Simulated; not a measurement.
**What a change does: single-point calculation on C2H2**

System: C2H2.
Method of run A: RKS PBE0-D4/def2-TZVPPD.

The geometry comes from this level: PBE0-D4/def2-TZVP. Text and figures count atoms from 1; the logs count them from 0 in places.

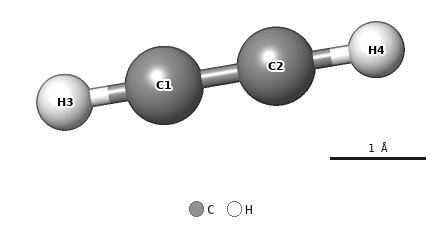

The input geometry (ball-and-stick view, seen at an oblique angle; atoms are numbered from 1 in the order of the input).

**The input, run A**
```yaml
crystal:
  periodic: [false, false, false]
  atoms:
    - {symbol: C, position_ang: [0.423691, -0.935951, 2.696799]}
    - {symbol: C, position_ang: [-0.073806, -0.130620, 1.962278]}
    - {symbol: H, position_ang: [0.861529, -1.649178, 3.355017]}
    - {symbol: H, position_ang: [-0.507990, 0.582393, 1.292050]}
basis:
  gaussian: {orbitals: "def2-TZVPPD.json"}
hamiltonian: {xc: pbe0, dispersion: d4}
output: {orbitals: {seedname: orbitals}}
```

Launched with:
```bash
dft run in.yaml --threads 4 --pin off --events-out ev --progress --plain --max-ram 9574MiB
```

Hardware: 4 threads of Intel Xeon, 31 GiB of memory available, shared host.

**Output (run A)**
```
Functional definition: PBE0
  parameter a = 0.25
  parameter kappa = 0.804
  parameter beta = 0.06672455060314922
  exchange = (1 - a)*pbe_x(kappa = kappa, mu = beta*pi^2/3) + a*exact_x
  correlation = pbe_c(beta = beta)
466 factors; their error is unknown
mean field evaluation 1: about -2098.3119 eV, gradient 4.1e1 eV
mean field evaluation 2: about -2098.3619 eV, gradient 3.9e1 eV
mean field evaluation 4: about -2102.2725 eV, gradient 6.2e-1 eV
mean field evaluation 8: about -2102.2738 eV, gradient 2.5e-2 eV
mean field -2102.27377842 eV, -77.2571363846 hartree, gradient 7.2e-6 eV, S^2 0.000000; 0 other end points of the search recorded, 0 dependent functions left out
reference -2102.27379913 eV, -77.2571371457 hartree; 7, 7 occupied and 101, 101 virtual orbitals, 466 factors
Total energy: -2102.29789849 eV, -77.2580227810 hartree
```

The input of run B differs as follows (lines with − go, lines with + come):
```diff
-    - {symbol: C, position_ang: [0.423691, -0.935951, 2.696799]}
-    - {symbol: C, position_ang: [-0.073806, -0.130620, 1.962278]}
-    - {symbol: H, position_ang: [0.861529, -1.649178, 3.355017]}
-    - {symbol: H, position_ang: [-0.507990, 0.582393, 1.292050]}
+    - {symbol: C, position_ang: [0.422053, -0.934200, 2.696545]}
+    - {symbol: C, position_ang: [-0.070386, -0.132448, 1.956593]}
+    - {symbol: H, position_ang: [0.860056, -1.647351, 3.354759]}
+    - {symbol: H, position_ang: [-0.508299, 0.580643, 1.298247]}
```

Predict how the results change.

With the same method and basis, run B lies 0.02 kcal/mol lower.

**Output (run B)**
```
Functional definition: PBE0
  parameter a = 0.25
  parameter kappa = 0.804
  parameter beta = 0.06672455060314922
  exchange = (1 - a)*pbe_x(kappa = kappa, mu = beta*pi^2/3) + a*exact_x
  correlation = pbe_c(beta = beta)
466 factors; their error is unknown
mean field evaluation 1: about -2098.3050 eV, gradient 4.1e1 eV
mean field evaluation 2: about -2098.3703 eV, gradient 3.9e1 eV
mean field evaluation 4: about -2102.2745 eV, gradient 9.2e-2 eV
mean field evaluation 8: about -2102.2748 eV, gradient 3.0e-3 eV
mean field -2102.27482795 eV, -77.2571749540 hartree, gradient 7.9e-5 eV, S^2 0.000000; 0 other end points of the search recorded, 0 dependent functions left out
reference -2102.27484864 eV, -77.2571757144 hartree; 7, 7 occupied and 101, 101 virtual orbitals, 466 factors
Total energy: -2102.29894973 eV, -77.2580614130 hartree
```

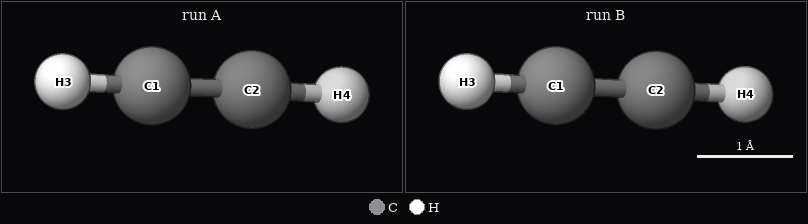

The two input geometries at one scale (ball-and-stick view, seen at a tilt). The largest moves after the best rigid fit, 0.007 Å, are those of C2 and H4. Largest moves by element: C 0.007 Å, H 0.006 Å. Among the contacts that change: C2–H4 1.071 → 1.065 Å.

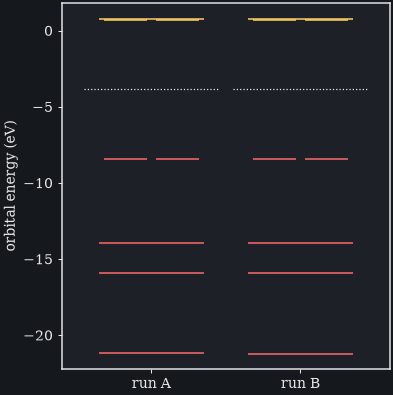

The five highest filled and three lowest empty orbital energies of the two runs; the dotted lines part filled from empty levels. The HOMO–LUMO gap is 9.15 eV in run A and 9.17 eV in run B.

**The two runs side by side**

```csv
quantity,run A,run B
outcome,converged,converged
total energy (hartree),−77.258023,−77.258061
HOMO (eV),−8.44,−8.44
LUMO (eV),0.71,0.72
basis functions,108,108
```

Time and hardware: of two timed runs behind this (PBE0-D4/def2-TZVPPD; inputs of 4 atoms), the shorter took 0.25 s of wall time and the longer 0.36 s, on 4 threads of Intel Xeon Platinum 8488C. The machines were shared with other jobs. The program was a development build.
